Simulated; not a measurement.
# Electron bands of Ga₂S₂ bilayer

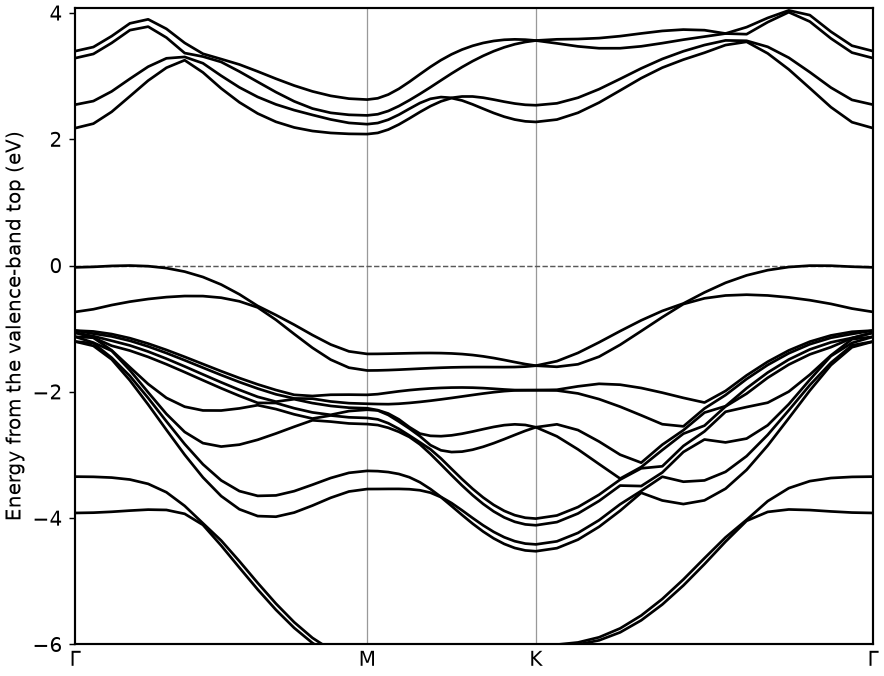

Ga₂S₂ bilayer, a = 3.591 Å in the plane. These bands were computed with PBE (a plane-wave cutoff of 420 eV and 18 × 18 × 1 k-points). Zero is the top of the valence band.

Along this path the valence-band top lies between Γ and M (about 19 % of the way from Γ) and the conduction-band bottom at M. That makes an indirect gap of 2.08 eV. Vertical transitions start at 2.21 eV, at Γ. Another maximum, between Γ and K (about 19 % of the way from Γ), lies only 2 meV lower. PBE as a rule gives too small a gap, so the measured one is probably larger.

```
point  highest filled (eV)  lowest empty (eV)  difference (eV)
    Γ                −0.03               2.18             2.21
    M                −1.40               2.08             3.48
    K                −1.59               2.27             3.86
```

The run (SCF, bands and DOS, PBE-D3(BJ), GaS, 8 atoms, k-mesh 18×18×1, cutoff 420 eV) took 18 s on 4 threads of AMD EPYC 9R45 (Zen 5), shared host.
